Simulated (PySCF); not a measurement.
**Geometry relaxation, with input and output: PH$_{5}$O**

The run: geometry relaxation of PH$_{5}$O. Method and program: PBE0-D3(BJ)/def2-TZVPD geometry optimisation, gas phase (PySCF 2.14.0).

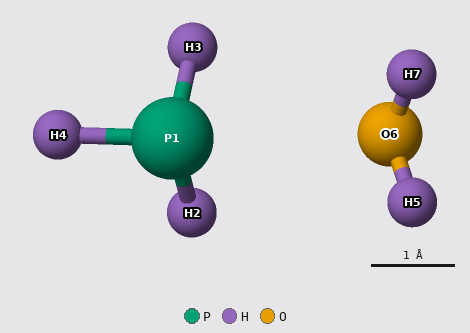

Figure 1. The input geometry (ball-and-stick view, seen at a tilt; atoms are numbered from 1 in the order of the input). Bond lengths as drawn: H–O 0.95 to 0.97 Å and H–P 1.38 to 1.41 Å.

## The input
```
{"job": {"xc": "PBE0", "basis": "def2-TZVPD", "d3": "d3bj", "grid": 3, "kind": "geom", "shake": 0.01}, "charge": 0, "multiplicity": 1, "parts": [{"atoms": "0-4", "charge": 1, "multiplicity": 1}, {"atoms": "5-6", "charge": -1, "multiplicity": 1}]}
P      0.210368    -0.133234    -0.235611
H     -0.286616    -0.769071     0.880001
H     -0.059310     1.135820     0.305743
H      1.531920    -0.129086     0.234839
H     -2.677348    -0.736611    -0.787824
O     -2.406289     0.144432    -0.478539
H     -2.489954     0.742191    -1.215094
```

The first line tells a small driver script what to run in PySCF; the rest is the geometry in Å.

Hardware: 1 CPU thread, shared host.

Command:
```bash
OMP_NUM_THREADS=1 python <driver script> task.json out
```

## Log
```
step   0  E = -419.39541688  max force = 0.017368
step   1  E = -419.40020692  max force = 0.003641
step   2  E = -419.40081379  max force = 0.002532
step   3  E = -419.40122682  max force = 0.001094
step   4  E = -419.40130880  max force = 0.000582
step   5  E = -419.40132705  max force = 0.000338
step   6  E = -419.40133306  max force = 0.000248
optimisation converged
```

## Trajectory as extended XYZ (Å, eV, eV/Å), 7 frames, from step=0 to step=6
```
7
Properties=species:S:1:pos:R:3:forces:R:3 step=0 energy=-11412.33058
P     0.2104   -0.1332   -0.2356    0.3417   0.2689  -0.8931
H    -0.2866   -0.7691    0.8800   -0.2849  -0.5385   0.7005
H    -0.0593    1.1358    0.3057   -0.0187   0.2590  -0.0349
H     1.5319   -0.1291    0.2348    0.5099  -0.0399   0.2456
H    -2.6774   -0.7366   -0.7878    0.1440   0.6592   0.0105
O    -2.4063    0.1444   -0.4785   -0.6004  -0.7119   0.4205
H    -2.4899    0.7422   -1.2151   -0.0916   0.1031  -0.4491
7
Properties=species:S:1:pos:R:3:forces:R:3 step=1 energy=-11412.46093
P     0.3333   -0.1427   -0.2480    0.0900   0.0603   0.0742
H    -0.2104   -0.8139    0.8777    0.0473  -0.0023  -0.0438
H     0.0257    1.1437    0.2718    0.0479  -0.0758  -0.0563
H     1.6569   -0.1365    0.2764    0.0055  -0.0011   0.0338
H    -2.7544   -0.7087   -0.8003   -0.0189  -0.1342  -0.0366
O    -2.5454    0.1602   -0.4543   -0.1872   0.1615  -0.0056
H    -2.5806    0.7389   -1.2214    0.0155  -0.0084   0.0344
7
Properties=species:S:1:pos:R:3:forces:R:3 step=2 energy=-11412.47744
P     0.3840   -0.1464   -0.2470    0.0250  -0.0027   0.0074
H    -0.1771   -0.8193    0.8676    0.0276  -0.0070  -0.0181
H     0.0604    1.1365    0.2617    0.0291  -0.0069  -0.0156
H     1.6951   -0.1358    0.3020    0.0299   0.0054   0.0319
H    -2.7871   -0.7088   -0.8024    0.0115   0.0130  -0.0103
O    -2.5990    0.1671   -0.4551   -0.1302   0.0149   0.0086
H    -2.6120    0.7439   -1.2234    0.0071  -0.0167  -0.0039
7
Properties=species:S:1:pos:R:3:forces:R:3 step=3 energy=-11412.48868
P     0.4527   -0.1537   -0.2457    0.0174  -0.0124  -0.0186
H    -0.1284   -0.8294    0.8558    0.0035  -0.0003   0.0076
H     0.1132    1.1294    0.2496    0.0044   0.0089   0.0086
H     1.7496   -0.1339    0.3358    0.0130   0.0004   0.0059
H    -2.8317   -0.7038   -0.8072    0.0080  -0.0128  -0.0016
O    -2.6775    0.1763   -0.4548   -0.0563   0.0016   0.0151
H    -2.6574    0.7465   -1.2272    0.0100   0.0147  -0.0169
7
Properties=species:S:1:pos:R:3:forces:R:3 step=4 energy=-11412.49091
P     0.4885   -0.1577   -0.2452    0.0065  -0.0014  -0.0059
H    -0.1022   -0.8327    0.8520    0.0015   0.0002   0.0069
H     0.1416    1.1255    0.2464    0.0028   0.0022   0.0055
H     1.7794   -0.1342    0.3502    0.0014  -0.0017  -0.0040
H    -2.8545   -0.7023   -0.8094    0.0096   0.0027  -0.0001
O    -2.7214    0.1810   -0.4560   -0.0299   0.0008  -0.0023
H    -2.6808    0.7490   -1.2297    0.0081  -0.0029  -0.0001
7
Properties=species:S:1:pos:R:3:forces:R:3 step=5 energy=-11412.49141
P     0.5067   -0.1594   -0.2443   -0.0025   0.0004   0.0003
H    -0.0868   -0.8339    0.8520    0.0013   0.0008   0.0042
H     0.1584    1.1238    0.2468    0.0017   0.0015   0.0040
H     1.7958   -0.1355    0.3549    0.0001  -0.0022  -0.0068
H    -2.8661   -0.7014   -0.8111    0.0087  -0.0014  -0.0004
O    -2.7476    0.1837   -0.4572   -0.0174   0.0018  -0.0010
H    -2.6932    0.7498   -1.2314    0.0080  -0.0010  -0.0004
7
Properties=species:S:1:pos:R:3:forces:R:3 step=6 energy=-11412.49157
P     0.5127   -0.1596   -0.2432   -0.0050   0.0009   0.0016
H    -0.0793   -0.8337    0.8543    0.0009   0.0011   0.0035
H     0.1668    1.1238    0.2492    0.0011   0.0012   0.0036
H     1.8029   -0.1373    0.3534   -0.0010  -0.0023  -0.0076
H    -2.8699   -0.7014   -0.8122    0.0088  -0.0005  -0.0007
O    -2.7609    0.1850   -0.4582   -0.0128   0.0013   0.0000
H    -2.6978    0.7499   -1.2325    0.0079  -0.0017  -0.0005
```

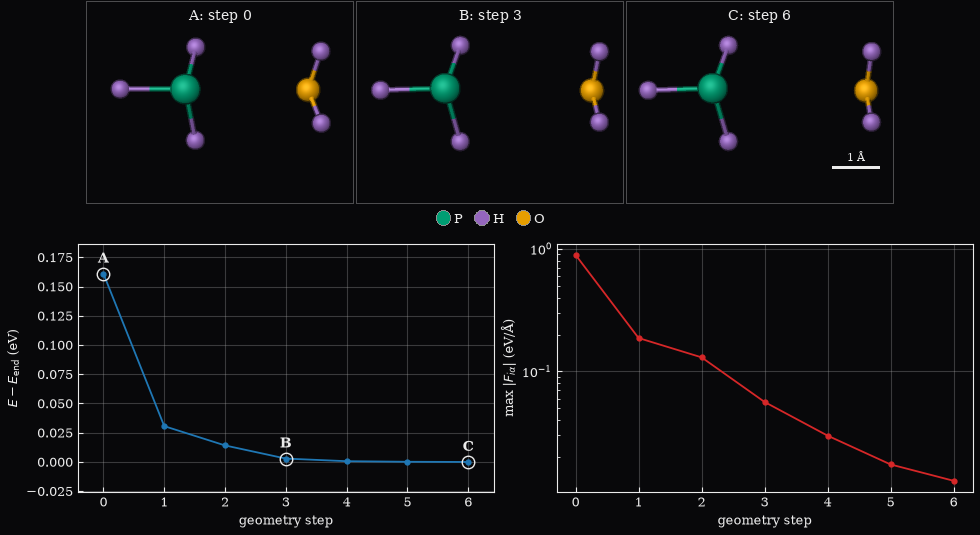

Figure 2. Frames of the relaxation (ball-and-stick view, seen at a tilt) above the curves, on which the letters mark them (steps are counted from 0).

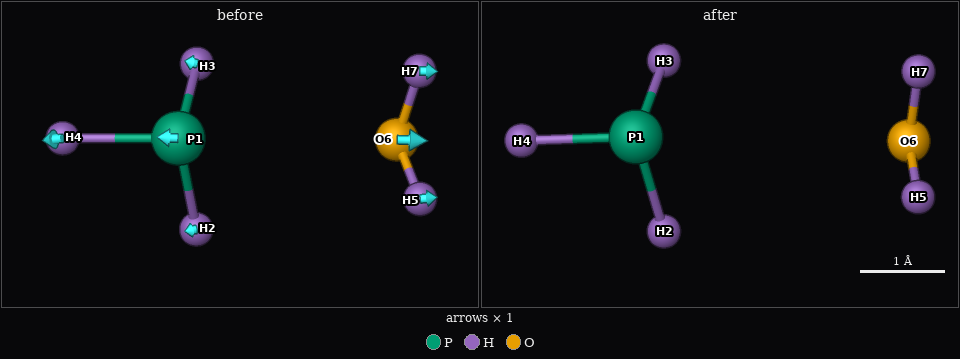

Figure 3. Before (left) and after (right) the relaxation, at one scale (ball-and-stick view, seen at a tilt). The teal arrows give the displacements, at true length. The energy falls by 0.161 eV in 6 geometry steps. Largest force component: 0.89 eV/Å at the start, 0.013 eV/Å at the end. The largest move after the best rigid fit is that of O6, 0.39 Å. Largest moves by element: O 0.39 Å, H 0.29 Å, P 0.27 Å. Among the contacts that change: P1–H2 1.377 → 1.417 Å, P1–H4 1.403 → 1.422 Å, H5–O6 0.972 → 0.961 Å, P1–H3 1.406 → 1.417 Å. Among the angles that change: H5–O6–H7 107.4° → 104.7°. (Atoms are counted from 1 in the order of the input.)

## Results in brief

| quantity | value |
| --- | --- |
| outcome | converged |
| total energy | −419.401333 hartree |
| dipole moment | 1.16 D |
| point group | Cs |
| wall time | 30 s |
| peak memory | 0.55 GiB |

Hardware: one thread of Arm Neoverse V2. The machine was shared with other jobs.
